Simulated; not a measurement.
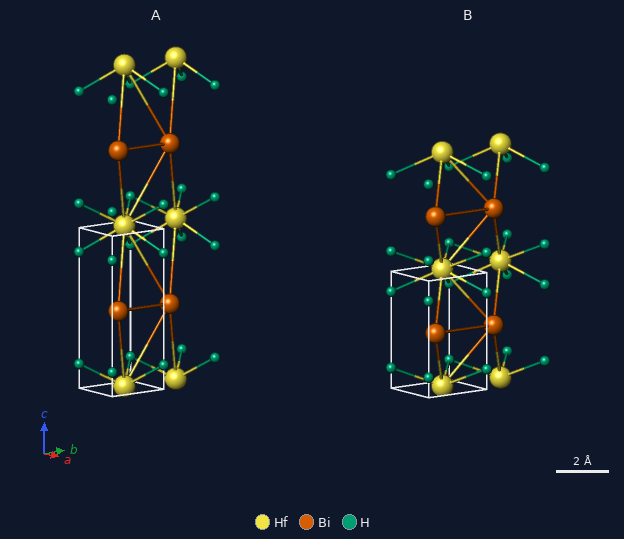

Two geometries of a crystal of HfBiH2 (a generated structure, set up in P-6m2), drawn at one scale. One is the start of a relaxation, the other its converged end. Style: ball-and-stick. Shown: the cell of the calculation, repeated 1 × 2 × 2 with one cell outlined, slightly off an axis.

Method: DFT PBE, scalar-relativistic, plane waves, PAW. Settings: plane-wave cutoff 420 eV; k-point mesh 12 × 12 × 10; occupations gaussian; smearing width 0.1 eV; no spin polarisation; cell and atoms relaxed; force threshold 0.01 eV/Å; at most 80 steps.

> Which one is relaxed?

Structure A is the relaxed one. Over 12 accepted moves (15 points after the start) the energy falls by 0.755 eV per cell of the calculation. The largest force component goes from 0.025 to 0.00026 eV/Å. The pressure goes from −0.19 to −0.01 GPa. The line search rejected the trial step at point 7 of the run, counted from 0. The SCF was repeated twice at an unchanged geometry on a basis and grid sized afresh for the cell, which shifted the energy by 0.116 eV per cell of the calculation at most. The largest moves relative to the cell, 0.14 Å, are those of H atoms. Bi and Hf stay in place. The volume changes by +7.5 %, with a = b 3.713 → 3.284 Å (−11.5 %), c 4.523 → 6.218 Å (+37.5 %). Among the contacts that change: Bi–Hf 3.116 → 3.642 Å, Hf–Hf 3.713 → 3.284 Å, Bi–Bi 3.713 → 3.284 Å, H–Hf 2.282 → 2.116 Å. Among the angles between lasting bonds that change: Hf–Bi–Hf 93.1° → 117.2°, Hf–Bi–Hf 139.8° → 149.8°, Hf–H–Hf 108.9° → 101.8°. The space group stays P-6m2 (No. 187).

Cost: the PBE cell relaxation behind this (4 atoms in its input) took 6.6 min on one thread of Arm Neoverse V1, with a peak memory of 0.48 GiB. The command was `dft run input.yaml --threads 1 --pin off --max-ram 2560MiB --backend cpu --events-out ev --progress --plain --runs-dir out`. The host was shared, and the program was a development build.
